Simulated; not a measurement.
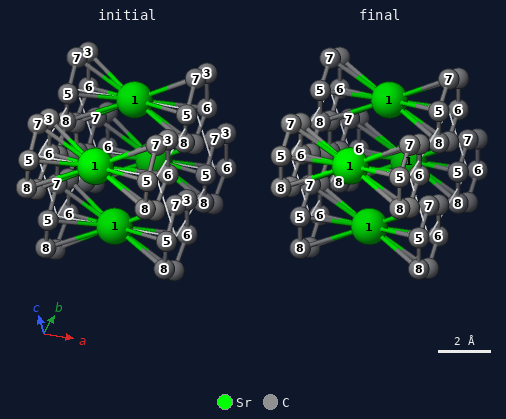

The structure of a crystal of SrC₈ (a generated structure, set up in P1) (coarse preliminary run) before (left) and after (right) a relaxation, at one scale.

The picture is a ball-and-stick view of the cell of the calculation, seen from a free direction.

Theory: DFT PBE+D3(BJ), scalar-relativistic, plane waves, PAW.

Input
```yaml
crystal:
  lattice:
    - [0.0014611917, -0.00937432, 4.8376804325]
    - [4.9844289701, 0.0296209693, 0.0015125587]
    - [-2.4665619732, 4.2720362236, -0.0091600747]
  atoms:
    - { symbol: Sr, position: [0.4867878767, -0.0043922417, 0.0042123613] }
    - { symbol: C, position: [0.0102982449, 0.3114773364, 0.6646980953] }
    - { symbol: C, position: [0.0109115976, 0.3648304808, 0.2208356807] }
    - { symbol: C, position: [-0.0165168556, 0.8280620717, 0.6280871486] }
    - { symbol: C, position: [0.0100575329, 0.8086383208, 0.1441884083] }
    - { symbol: C, position: [1.0080448049, 0.1896360047, 0.8342653368] }
    - { symbol: C, position: [-0.0083171435, 0.1824863035, 0.326456736] }
    - { symbol: C, position: [-0.0132014781, 0.6676159441, 0.8323081786] }
    - { symbol: C, position: [0.0119354201, 0.6516457796, 0.3449480544] }
basis:
  ecutwfc: 420
kpoints:
  mp_grid: { grid: [4, 6, 6] }
hamiltonian:
  xc: pbe
  dispersion: d3bj
scf:
  occupations: { method: gaussian, width: 0.2 }
  lower_state_search: "off"
output:
  forces: true
  stress: true
  eigenvalues: true
relax:
  adjacent_minimum: "off"
  f_tol: 0.025
  max_steps: 60
  cell: { stress_tol: 0.25 }
```

Command:
```bash
dft run input.yaml --threads 1 --pin off --max-ram 2048MiB --backend cpu --events-out ev --progress --plain --runs-dir out
```

### Describe what moved and what it gained.

The atom that moves furthest relative to the cell is C3 (0.24 Å roughly along [−1 −2 −3]). Largest moves by element: C 0.24 Å, Sr 0.07 Å. The volume changes by +0.7 %, with a 4.838 → 4.837 Å (0.0 %), b unchanged at 4.985 Å, c 4.933 → 4.985 Å (+1.1 %), α 119.7° → 120.0°, β 90.2° → 90.0°. Among the contacts that change: C3–C6 1.659 → 1.444 Å, C4–C9 1.236 → 1.434 Å, C3–C7 1.255 → 1.444 Å, Sr1–C3 3.000 → 2.817 Å. Among the angles between lasting bonds that change: C7–C3–C9 133.4° → 120.0°, C6–C2–C7 132.5° → 120.0°, Sr1–C7–C3 86.4° → 75.2°. The space group (tolerance 0.01 Å) goes from P1 (No. 1) to P6/mmm (No. 191). Over 5 accepted moves (6 points after the start) the energy falls by 580 meV per atom. The largest force component goes from 15 to 0.0018 eV/Å. The pressure goes from 17.91 to −0.03 GPa. The SCF was repeated once at an unchanged geometry on a basis and grid sized afresh for the cell, which shifted the energy by 0.2 meV per atom at most.

Time and hardware: the PBE+D3(BJ) cell relaxation behind this (9 atoms in its input) took 2 min (wall time) on one thread of Intel Xeon Platinum 8488C (Sapphire Rapids), with a peak memory of 0.53 GiB. The host was shared, and the program was a development build.
